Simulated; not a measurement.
## AlH2SClF2: molecular dynamics (part 1 of 4)

The run: molecular dynamics of AlH2SClF2. Method and program: RHF/def2-SVP.

It belongs to a series of runs on one base structure; here: dynamics from the highest image of the converged band.

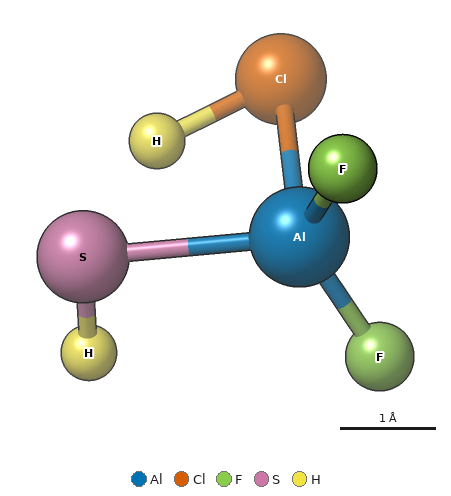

Fig. 1: The input geometry (ball-and-stick view, seen at a tilt). Sticks mark near contacts. Bond lengths as drawn: Al–Cl 2.34 Å, Al–F 1.64 Å, Al–S 2.30 Å, Cl–H 1.50 Å and H–S 1.34 Å.

## The input
```yaml
crystal:
  periodic: [false, false, false]
  atoms:
    - { symbol: Al, position_ang: [0.079671, -0.38856, -0.055752] }
    - { symbol: Cl, position_ang: [-0.117502, -0.016717, 2.250336] }
    - { symbol: F, position_ang: [1.453285, 0.343489, -0.576961] }
    - { symbol: F, position_ang: [-1.373945, -0.081239, -0.758457] }
    - { symbol: S, position_ang: [0.33816, -2.592309, 0.561582] }
    - { symbol: H, position_ang: [-0.946297, -2.932148, 0.398288] }
    - { symbol: H, position_ang: [0.087426, -1.456416, 1.902164] }
basis:
  gaussian: { orbitals: def2-SVP }
hamiltonian:
  xc: hf
md:
  timestep: 0.5
  n_steps: 200
  ensemble: nve
  temperature: 300.0
  initial_velocities: maxwell_boltzmann
  seed: 12008
```

Machine: 1 thread of Arm Neoverse V1, 24 GiB of memory available, shared host.

Launched with:
```bash
dft run input.yaml --threads 1 --pin off --max-ram 2048MiB --backend cpu --events-out ev --progress --plain --runs-dir out
```

## Log
```
Engine: dft, aarch64-unknown-linux-gnu
Functional definition: HF
  exchange = exact_x
  correlation = 0
899 factors; integrals over basis functions are off by at most 3.4e-4 eV
mean field evaluation 1: about -35335.6355 eV, gradient 4.0e1 eV
mean field evaluation 2: about -35335.6793 eV, gradient 4.0e1 eV
mean field evaluation 4: about -35338.8176 eV, gradient 2.1e0 eV
mean field evaluation 8: about -35338.8476 eV, gradient 1.4e-1 eV
mean field -35338.84771677 eV, -1298.6787000602 hartree, gradient 2.4e-5 eV, S^2 0.000000; 0 other end points of the search recorded, 0 dependent functions left out
the calculation of the forces begins
reference -35338.84771677 eV, -1298.6787000602 hartree; 33, 33 occupied and 59, 59 virtual orbitals, 899 factors
md step     0: t =     0.00 fs  T =   300.0 K  F+E_penalty+E_count = -35338.84771677 eV  E_kin = 0.193890 eV  conserved = -35338.65382678 eV  (36 SCF iters)
these checks for a lower state are left out or cut short: starts, cluster_reference, orbital_swaps, neighbouring_geometries, increment
899 factors; integrals over basis functions are off by at most 3.4e-4 eV
mean field evaluation 16: about -35338.8472 eV, gradient 4.1e-4 eV
mean field -35338.84719998 eV, -1298.6786810684 hartree, gradient 6.4e-5 eV, S^2 0.000000; 0 other end points of the search recorded, 0 dependent functions left out
the calculation of the forces begins
reference -35338.84719998 eV, -1298.6786810684 hartree; 33, 33 occupied and 59, 59 virtual orbitals, 899 factors
md step     1: t =     0.50 fs  T =   299.2 K  F+E_penalty+E_count = -35338.84719998 eV  E_kin = 0.193373 eV  conserved = -35338.65382674 eV  (33 SCF iters)
[... from here on the SCF iterations and repeated set-up lines of each step are left out, up to the last step ...]
md step     2: t =     1.00 fs  T =   296.8 K  F+E_penalty+E_count = -35338.84566622 eV  E_kin = 0.191842 eV  conserved = -35338.65382459 eV  (33 SCF iters)
md step     3: t =     1.50 fs  T =   292.9 K  F+E_penalty+E_count = -35338.84315361 eV  E_kin = 0.189333 eV  conserved = -35338.65382038 eV  (33 SCF iters)
md step     4: t =     2.00 fs  T =   287.7 K  F+E_penalty+E_count = -35338.83973270 eV  E_kin = 0.185918 eV  conserved = -35338.65381428 eV  (33 SCF iters)
md step     5: t =     2.50 fs  T =   281.1 K  F+E_penalty+E_count = -35338.83550374 eV  E_kin = 0.181697 eV  conserved = -35338.65380657 eV  (34 SCF iters)
md step     6: t =     3.00 fs  T =   273.5 K  F+E_penalty+E_count = -35338.83059184 eV  E_kin = 0.176794 eV  conserved = -35338.65379755 eV  (33 SCF iters)
md step     7: t =     3.50 fs  T =   265.1 K  F+E_penalty+E_count = -35338.82514145 eV  E_kin = 0.171354 eV  conserved = -35338.65378772 eV  (33 SCF iters)
md step     8: t =     4.00 fs  T =   256.1 K  F+E_penalty+E_count = -35338.81930992 eV  E_kin = 0.165533 eV  conserved = -35338.65377740 eV  (34 SCF iters)
md step     9: t =     4.50 fs  T =   246.8 K  F+E_penalty+E_count = -35338.81326196 eV  E_kin = 0.159495 eV  conserved = -35338.65376686 eV  (35 SCF iters)
md step    10: t =     5.00 fs  T =   237.4 K  F+E_penalty+E_count = -35338.80716501 eV  E_kin = 0.153409 eV  conserved = -35338.65375647 eV  (36 SCF iters)
md step    11: t =     5.50 fs  T =   228.1 K  F+E_penalty+E_count = -35338.80118481 eV  E_kin = 0.147439 eV  conserved = -35338.65374622 eV  (36 SCF iters)
md step    12: t =     6.00 fs  T =   219.3 K  F+E_penalty+E_count = -35338.79548307 eV  E_kin = 0.141747 eV  conserved = -35338.65373640 eV  (36 SCF iters)
md step    13: t =     6.50 fs  T =   211.2 K  F+E_penalty+E_count = -35338.79021421 eV  E_kin = 0.136487 eV  conserved = -35338.65372715 eV  (36 SCF iters)
md step    14: t =     7.00 fs  T =   203.9 K  F+E_penalty+E_count = -35338.78552298 eV  E_kin = 0.131804 eV  conserved = -35338.65371874 eV  (28 SCF iters)
md step    15: t =     7.50 fs  T =   197.8 K  F+E_penalty+E_count = -35338.78154112 eV  E_kin = 0.127830 eV  conserved = -35338.65371138 eV  (27 SCF iters)
md step    16: t =     8.00 fs  T =   192.9 K  F+E_penalty+E_count = -35338.77838412 eV  E_kin = 0.124679 eV  conserved = -35338.65370531 eV  (27 SCF iters)
md step    17: t =     8.50 fs  T =   189.5 K  F+E_penalty+E_count = -35338.77614771 eV  E_kin = 0.122447 eV  conserved = -35338.65370066 eV  (27 SCF iters)
md step    18: t =     9.00 fs  T =   187.5 K  F+E_penalty+E_count = -35338.77490539 eV  E_kin = 0.121208 eV  conserved = -35338.65369753 eV  (27 SCF iters)
md step    19: t =     9.50 fs  T =   187.2 K  F+E_penalty+E_count = -35338.77470713 eV  E_kin = 0.121011 eV  conserved = -35338.65369587 eV  (26 SCF iters)
md step    20: t =    10.00 fs  T =   188.6 K  F+E_penalty+E_count = -35338.77558056 eV  E_kin = 0.121885 eV  conserved = -35338.65369546 eV  (26 SCF iters)
md step    21: t =    10.50 fs  T =   191.6 K  F+E_penalty+E_count = -35338.77753442 eV  E_kin = 0.123838 eV  conserved = -35338.65369596 eV  (35 SCF iters)
md step    22: t =    11.00 fs  T =   196.3 K  F+E_penalty+E_count = -35338.78056405 eV  E_kin = 0.126867 eV  conserved = -35338.65369707 eV  (36 SCF iters)
md step    23: t =    11.50 fs  T =   202.6 K  F+E_penalty+E_count = -35338.78465717 eV  E_kin = 0.130959 eV  conserved = -35338.65369840 eV  (34 SCF iters)
md step    24: t =    12.00 fs  T =   210.6 K  F+E_penalty+E_count = -35338.78979908 eV  E_kin = 0.136099 eV  conserved = -35338.65369998 eV  (34 SCF iters)
md step    25: t =    12.50 fs  T =   220.1 K  F+E_penalty+E_count = -35338.79597348 eV  E_kin = 0.142271 eV  conserved = -35338.65370229 eV  (34 SCF iters)
md step    26: t =    13.00 fs  T =   231.2 K  F+E_penalty+E_count = -35338.80315745 eV  E_kin = 0.149451 eV  conserved = -35338.65370655 eV  (33 SCF iters)
md step    27: t =    13.50 fs  T =   243.8 K  F+E_penalty+E_count = -35338.81130685 eV  E_kin = 0.157593 eV  conserved = -35338.65371390 eV  (33 SCF iters)
md step    28: t =    14.00 fs  T =   257.8 K  F+E_penalty+E_count = -35338.82033491 eV  E_kin = 0.166608 eV  conserved = -35338.65372684 eV  (34 SCF iters)
md step    29: t =    14.50 fs  T =   272.8 K  F+E_penalty+E_count = -35338.83008048 eV  E_kin = 0.176333 eV  conserved = -35338.65374783 eV  (34 SCF iters)
md step    30: t =    15.00 fs  T =   288.6 K  F+E_penalty+E_count = -35338.84027457 eV  E_kin = 0.186496 eV  conserved = -35338.65377887 eV  (34 SCF iters)
md step    31: t =    15.50 fs  T =   304.3 K  F+E_penalty+E_count = -35338.85051458 eV  E_kin = 0.196694 eV  conserved = -35338.65382020 eV  (34 SCF iters)
md step    32: t =    16.00 fs  T =   319.3 K  F+E_penalty+E_count = -35338.86026412 eV  E_kin = 0.206395 eV  conserved = -35338.65386930 eV  (33 SCF iters)
md step    33: t =    16.50 fs  T =   332.6 K  F+E_penalty+E_count = -35338.86889900 eV  E_kin = 0.214980 eV  conserved = -35338.65391856 eV  (34 SCF iters)
md step    34: t =    17.00 fs  T =   343.3 K  F+E_penalty+E_count = -35338.87582235 eV  E_kin = 0.221867 eV  conserved = -35338.65395553 eV  (33 SCF iters)
md step    35: t =    17.50 fs  T =   350.7 K  F+E_penalty+E_count = -35338.88064932 eV  E_kin = 0.226685 eV  conserved = -35338.65396438 eV  (33 SCF iters)
md step    36: t =    18.00 fs  T =   355.1 K  F+E_penalty+E_count = -35338.88342997 eV  E_kin = 0.229498 eV  conserved = -35338.65393223 eV  (33 SCF iters)
md step    37: t =    18.50 fs  T =   357.4 K  F+E_penalty+E_count = -35338.88482248 eV  E_kin = 0.230965 eV  conserved = -35338.65385731 eV  (34 SCF iters)
md step    38: t =    19.00 fs  T =   359.5 K  F+E_penalty+E_count = -35338.88609530 eV  E_kin = 0.232339 eV  conserved = -35338.65375618 eV  (33 SCF iters)
md step    39: t =    19.50 fs  T =   363.9 K  F+E_penalty+E_count = -35338.88885818 eV  E_kin = 0.235195 eV  conserved = -35338.65366365 eV  (33 SCF iters)
md step    40: t =    20.00 fs  T =   372.8 K  F+E_penalty+E_count = -35338.89453507 eV  E_kin = 0.240914 eV  conserved = -35338.65362071 eV  (33 SCF iters)
md step    41: t =    20.50 fs  T =   387.0 K  F+E_penalty+E_count = -35338.90376092 eV  E_kin = 0.250106 eV  conserved = -35338.65365490 eV  (33 SCF iters)
md step    42: t =    21.00 fs  T =   405.7 K  F+E_penalty+E_count = -35338.91599298 eV  E_kin = 0.262230 eV  conserved = -35338.65376343 eV  (34 SCF iters)
md step    43: t =    21.50 fs  T =   426.5 K  F+E_penalty+E_count = -35338.92957011 eV  E_kin = 0.275657 eV  conserved = -35338.65391276 eV  (33 SCF iters)
md step    44: t =    22.00 fs  T =   445.9 K  F+E_penalty+E_count = -35338.94222756 eV  E_kin = 0.288174 eV  conserved = -35338.65405391 eV  (36 SCF iters)
md step    45: t =    22.50 fs  T =   460.6 K  F+E_penalty+E_count = -35338.95184013 eV  E_kin = 0.297696 eV  conserved = -35338.65414403 eV  (34 SCF iters)
md step    46: t =    23.00 fs  T =   468.7 K  F+E_penalty+E_count = -35338.95707686 eV  E_kin = 0.302916 eV  conserved = -35338.65416114 eV  (34 SCF iters)
md step    47: t =    23.50 fs  T =   469.8 K  F+E_penalty+E_count = -35338.95774315 eV  E_kin = 0.303636 eV  conserved = -35338.65410692 eV  (34 SCF iters)
md step    48: t =    24.00 fs  T =   465.4 K  F+E_penalty+E_count = -35338.95476099 eV  E_kin = 0.300760 eV  conserved = -35338.65400061 eV  (33 SCF iters)
md step    49: t =    24.50 fs  T =   458.0 K  F+E_penalty+E_count = -35338.94987380 eV  E_kin = 0.296004 eV  conserved = -35338.65386975 eV  (34 SCF iters)
md step    50: t =    25.00 fs  T =   451.0 K  F+E_penalty+E_count = -35338.94521191 eV  E_kin = 0.291469 eV  conserved = -35338.65374290 eV  (33 SCF iters)
md step    51: t =    25.50 fs  T =   447.5 K  F+E_penalty+E_count = -35338.94283393 eV  E_kin = 0.289188 eV  conserved = -35338.65364579 eV  (33 SCF iters)
md step    52: t =    26.00 fs  T =   449.8 K  F+E_penalty+E_count = -35338.94431466 eV  E_kin = 0.290716 eV  conserved = -35338.65359826 eV  (34 SCF iters)
md step    53: t =    26.50 fs  T =   459.2 K  F+E_penalty+E_count = -35338.95042184 eV  E_kin = 0.296808 eV  conserved = -35338.65361393 eV  (33 SCF iters)
md step    54: t =    27.00 fs  T =   475.3 K  F+E_penalty+E_count = -35338.96090643 eV  E_kin = 0.307210 eV  conserved = -35338.65369692 eV  (34 SCF iters)
md step    55: t =    27.50 fs  T =   496.1 K  F+E_penalty+E_count = -35338.97447874 eV  E_kin = 0.320609 eV  conserved = -35338.65386949 eV  (34 SCF iters)
md step    56: t =    28.00 fs  T =   518.0 K  F+E_penalty+E_count = -35338.98883559 eV  E_kin = 0.334791 eV  conserved = -35338.65404483 eV  (33 SCF iters)
md step    57: t =    28.50 fs  T =   537.0 K  F+E_penalty+E_count = -35339.00125850 eV  E_kin = 0.347047 eV  conserved = -35338.65421103 eV  (34 SCF iters)
md step    58: t =    29.00 fs  T =   549.1 K  F+E_penalty+E_count = -35339.00917563 eV  E_kin = 0.354863 eV  conserved = -35338.65431218 eV  (34 SCF iters)
md step    59: t =    29.50 fs  T =   552.0 K  F+E_penalty+E_count = -35339.01105255 eV  E_kin = 0.356755 eV  conserved = -35338.65429753 eV  (34 SCF iters)
md step    60: t =    30.00 fs  T =   546.2 K  F+E_penalty+E_count = -35339.00715236 eV  E_kin = 0.353004 eV  conserved = -35338.65414837 eV  (33 SCF iters)
md step    61: t =    30.50 fs  T =   535.2 K  F+E_penalty+E_count = -35338.99978208 eV  E_kin = 0.345878 eV  conserved = -35338.65390396 eV  (34 SCF iters)
md step    62: t =    31.00 fs  T =   524.5 K  F+E_penalty+E_count = -35338.99266303 eV  E_kin = 0.339002 eV  conserved = -35338.65366121 eV  (34 SCF iters)
md step    63: t =    31.50 fs  T =   519.8 K  F+E_penalty+E_count = -35338.98945911 eV  E_kin = 0.335926 eV  conserved = -35338.65353312 eV  (33 SCF iters)
md step    64: t =    32.00 fs  T =   523.8 K  F+E_penalty+E_count = -35338.99209302 eV  E_kin = 0.338510 eV  conserved = -35338.65358320 eV  (34 SCF iters)
md step    65: t =    32.50 fs  T =   535.4 K  F+E_penalty+E_count = -35338.99980606 eV  E_kin = 0.346022 eV  conserved = -35338.65378452 eV  (34 SCF iters)
md step    66: t =    33.00 fs  T =   550.1 K  F+E_penalty+E_count = -35339.00955595 eV  E_kin = 0.355519 eV  conserved = -35338.65403714 eV  (35 SCF iters)
md step    67: t =    33.50 fs  T =   562.1 K  F+E_penalty+E_count = -35339.01750171 eV  E_kin = 0.363270 eV  conserved = -35338.65423185 eV  (34 SCF iters)
md step    68: t =    34.00 fs  T =   566.9 K  F+E_penalty+E_count = -35339.02067379 eV  E_kin = 0.366376 eV  conserved = -35338.65429775 eV  (33 SCF iters)
md step    69: t =    34.50 fs  T =   562.9 K  F+E_penalty+E_count = -35339.01802899 eV  E_kin = 0.363797 eV  conserved = -35338.65423213 eV  (34 SCF iters)
md step    70: t =    35.00 fs  T =   551.6 K  F+E_penalty+E_count = -35339.01055836 eV  E_kin = 0.356483 eV  conserved = -35338.65407548 eV  (34 SCF iters)
md step    71: t =    35.50 fs  T =   536.6 K  F+E_penalty+E_count = -35339.00069798 eV  E_kin = 0.346813 eV  conserved = -35338.65388498 eV  (34 SCF iters)
md step    72: t =    36.00 fs  T =   522.6 K  F+E_penalty+E_count = -35338.99144517 eV  E_kin = 0.337731 eV  conserved = -35338.65371388 eV  (34 SCF iters)
md step    73: t =    36.50 fs  T =   513.6 K  F+E_penalty+E_count = -35338.98551457 eV  E_kin = 0.331914 eV  conserved = -35338.65360084 eV  (33 SCF iters)
md step    74: t =    37.00 fs  T =   512.4 K  F+E_penalty+E_count = -35338.98470846 eV  E_kin = 0.331140 eV  conserved = -35338.65356800 eV  (33 SCF iters)
md step    75: t =    37.50 fs  T =   519.8 K  F+E_penalty+E_count = -35338.98954829 eV  E_kin = 0.335926 eV  conserved = -35338.65362233 eV  (34 SCF iters)
md step    76: t =    38.00 fs  T =   534.4 K  F+E_penalty+E_count = -35338.99916308 eV  E_kin = 0.345408 eV  conserved = -35338.65375551 eV  (34 SCF iters)
md step    77: t =    38.50 fs  T =   553.1 K  F+E_penalty+E_count = -35339.01143616 eV  E_kin = 0.357494 eV  conserved = -35338.65394253 eV  (34 SCF iters)
md step    78: t =    39.00 fs  T =   571.4 K  F+E_penalty+E_count = -35339.02342953 eV  E_kin = 0.369290 eV  conserved = -35338.65413997 eV  (34 SCF iters)
md step    79: t =    39.50 fs  T =   584.6 K  F+E_penalty+E_count = -35339.03209819 eV  E_kin = 0.377810 eV  conserved = -35338.65428831 eV  (34 SCF iters)
md step    80: t =    40.00 fs  T =   589.4 K  F+E_penalty+E_count = -35339.03523351 eV  E_kin = 0.380908 eV  conserved = -35338.65432564 eV  (33 SCF iters)
md step    81: t =    40.50 fs  T =   585.2 K  F+E_penalty+E_count = -35339.03241084 eV  E_kin = 0.378197 eV  conserved = -35338.65421358 eV  (34 SCF iters)
md step    82: t =    41.00 fs  T =   574.9 K  F+E_penalty+E_count = -35339.02553030 eV  E_kin = 0.371560 eV  conserved = -35338.65396985 eV  (34 SCF iters)
md step    83: t =    41.50 fs  T =   564.4 K  F+E_penalty+E_count = -35339.01848033 eV  E_kin = 0.364798 eV  conserved = -35338.65368254 eV  (34 SCF iters)
md step    84: t =    42.00 fs  T =   560.5 K  F+E_penalty+E_count = -35339.01574863 eV  E_kin = 0.362268 eV  conserved = -35338.65348111 eV  (35 SCF iters)
md step    85: t =    42.50 fs  T =   567.8 K  F+E_penalty+E_count = -35339.02044870 eV  E_kin = 0.366982 eV  conserved = -35338.65346638 eV  (35 SCF iters)
md step    86: t =    43.00 fs  T =   586.7 K  F+E_penalty+E_count = -35339.03283955 eV  E_kin = 0.379160 eV  conserved = -35338.65367969 eV  (34 SCF iters)
md step    87: t =    43.50 fs  T =   612.9 K  F+E_penalty+E_count = -35339.05007532 eV  E_kin = 0.396113 eV  conserved = -35338.65396274 eV  (36 SCF iters)
md step    88: t =    44.00 fs  T =   639.9 K  F+E_penalty+E_count = -35339.06776612 eV  E_kin = 0.413547 eV  conserved = -35338.65421927 eV  (35 SCF iters)
md step    89: t =    44.50 fs  T =   661.4 K  F+E_penalty+E_count = -35339.08185042 eV  E_kin = 0.427466 eV  conserved = -35338.65438464 eV  (33 SCF iters)
md step    90: t =    45.00 fs  T =   674.1 K  F+E_penalty+E_count = -35339.09001351 eV  E_kin = 0.435645 eV  conserved = -35338.65436810 eV  (34 SCF iters)
md step    91: t =    45.50 fs  T =   677.9 K  F+E_penalty+E_count = -35339.09236128 eV  E_kin = 0.438127 eV  conserved = -35338.65423393 eV  (34 SCF iters)
md step    92: t =    46.00 fs  T =   675.9 K  F+E_penalty+E_count = -35339.09084878 eV  E_kin = 0.436806 eV  conserved = -35338.65404271 eV  (35 SCF iters)
md step    93: t =    46.50 fs  T =   672.3 K  F+E_penalty+E_count = -35339.08839145 eV  E_kin = 0.434536 eV  conserved = -35338.65385564 eV  (35 SCF iters)
md step    94: t =    47.00 fs  T =   671.8 K  F+E_penalty+E_count = -35339.08790019 eV  E_kin = 0.434181 eV  conserved = -35338.65371923 eV  (35 SCF iters)
md step    95: t =    47.50 fs  T =   677.5 K  F+E_penalty+E_count = -35339.09152308 eV  E_kin = 0.437862 eV  conserved = -35338.65366158 eV  (35 SCF iters)
md step    96: t =    48.00 fs  T =   690.8 K  F+E_penalty+E_count = -35339.10017402 eV  E_kin = 0.446480 eV  conserved = -35338.65369360 eV  (35 SCF iters)
md step    97: t =    48.50 fs  T =   711.0 K  F+E_penalty+E_count = -35339.11334593 eV  E_kin = 0.459536 eV  conserved = -35338.65381023 eV  (35 SCF iters)
md step    98: t =    49.00 fs  T =   735.3 K  F+E_penalty+E_count = -35339.12919487 eV  E_kin = 0.475205 eV  conserved = -35338.65399001 eV  (35 SCF iters)
md step    99: t =    49.50 fs  T =   759.3 K  F+E_penalty+E_count = -35339.14490106 eV  E_kin = 0.490708 eV  conserved = -35338.65419331 eV  (34 SCF iters)
md step   100: t =    50.00 fs  T =   778.2 K  F+E_penalty+E_count = -35339.15731984 eV  E_kin = 0.502956 eV  conserved = -35338.65436369 eV  (33 SCF iters)
md step   101: t =    50.50 fs  T =   788.2 K  F+E_penalty+E_count = -35339.16385031 eV  E_kin = 0.509445 eV  conserved = -35338.65440486 eV  (33 SCF iters)
md step   102: t =    51.00 fs  T =   787.9 K  F+E_penalty+E_count = -35339.16354090 eV  E_kin = 0.509205 eV  conserved = -35338.65433619 eV  (34 SCF iters)
md step   103: t =    51.50 fs  T =   779.0 K  F+E_penalty+E_count = -35339.15757078 eV  E_kin = 0.503445 eV  conserved = -35338.65412600 eV  (34 SCF iters)
md step   104: t =    52.00 fs  T =   766.6 K  F+E_penalty+E_count = -35339.14929802 eV  E_kin = 0.495453 eV  conserved = -35338.65384542 eV  (33 SCF iters)
md step   105: t =    52.50 fs  T =   757.4 K  F+E_penalty+E_count = -35339.14309608 eV  E_kin = 0.489479 eV  conserved = -35338.65361716 eV  (34 SCF iters)
md step   106: t =    53.00 fs  T =   756.5 K  F+E_penalty+E_count = -35339.14247870 eV  E_kin = 0.488925 eV  conserved = -35338.65355407 eV  (33 SCF iters)
md step   107: t =    53.50 fs  T =   765.5 K  F+E_penalty+E_count = -35339.14841075 eV  E_kin = 0.494722 eV  conserved = -35338.65368828 eV  (33 SCF iters)
```

Run time: the run behind this (7 atoms in its input) needed 5.7 min of wall time on one thread of Arm Neoverse V1. The machine was shared, and the program was a development build.
